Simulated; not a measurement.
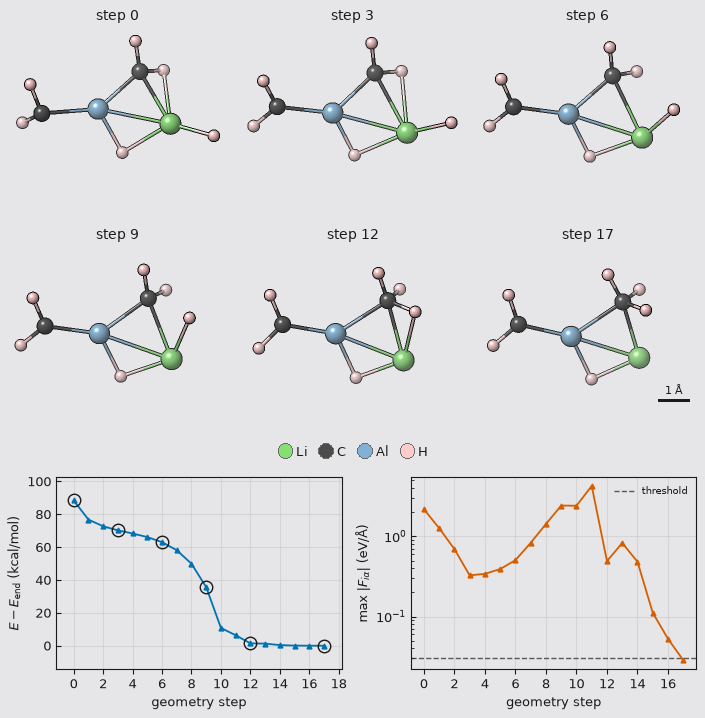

Frames of a relaxation of C₂H₆AlLi, marked on the history of the run. A ball-and-stick model, seen face on.



Computed with an electronic-structure code, RKS PBE-D4/def2-SVP. (force threshold 0.03 eV/Å; at most 250 steps)

Q: What happens along the run?

A: After 17 geometry steps the energy has fallen by 88.4 kcal/mol. Largest force component: 2.2 eV/Å at the start, 0.028 eV/Å at the end. The largest move after the best rigid fit is that of an H atom, 1.96 Å. By element the largest moves are H 1.96 Å, Li 0.91 Å, C 0.61 Å, Al 0.30 Å. Among the contacts that change: C–H 3.318 → 1.119 Å, H–Li 1.590 → 2.233 Å, H–Li 2.022 → 2.259 Å, Al–C 1.859 → 2.074 Å. New bonds form: C–H (3.32 → 1.12 Å). Bonds break: H–Li (1.59 → 2.23 Å). Among the angles between lasting bonds that change: Al–C–H 122.2° → 97.7°, Li–Al–C 152.3° → 175.4°, Li–C–H 146.6° → 168.8°. From step 0 to 3: an H atom moves most (0.46 Å), energy −18.2 kcal/mol. From step 3 to 6: an H atom moves most (0.58 Å), energy −7.20 kcal/mol. From step 6 to 9: an H atom moves most (0.58 Å), energy −27.4 kcal/mol. From step 9 to 12: an H atom moves most (0.36 Å), energy −34.2 kcal/mol. From step 12 to 17: the Li atom moves most (0.29 Å), energy −1.45 kcal/mol.

| step | E − E(0), kcal/mol | largest force component, eV/Å |
| --- | --- | --- |
| 0 | 0.00 | 2.1835 |
| 1 | -11.64 | 1.2688 |
| 2 | -15.70 | 0.6955 |
| 3 | -18.20 | 0.3263 |
| 4 | -20.10 | 0.3409 |
| 5 | -22.29 | 0.3912 |
| 6 | -25.40 | 0.5045 |
| 7 | -30.27 | 0.8303 |
| 8 | -38.52 | 1.4263 |
| 9 | -52.80 | 2.4256 |
| 10 | -77.60 | 2.4095 |
| 11 | -82.04 | 4.2593 |
| 12 | -86.97 | 0.4911 |
| 13 | -87.15 | 0.8272 |
| 14 | -88.03 | 0.4825 |
| 15 | -88.34 | 0.1114 |
| 16 | -88.41 | 0.0526 |
| 17 | -88.42 | 0.0285 |

The run behind this (10 atoms in its input) took 39 s on 2 threads of Arm Neoverse V2. Launch command: `dft run in.yaml --threads 2 --pin off --events-out ev --progress --plain --max-ram 4352MiB`. The host was shared, and the program was a development build.
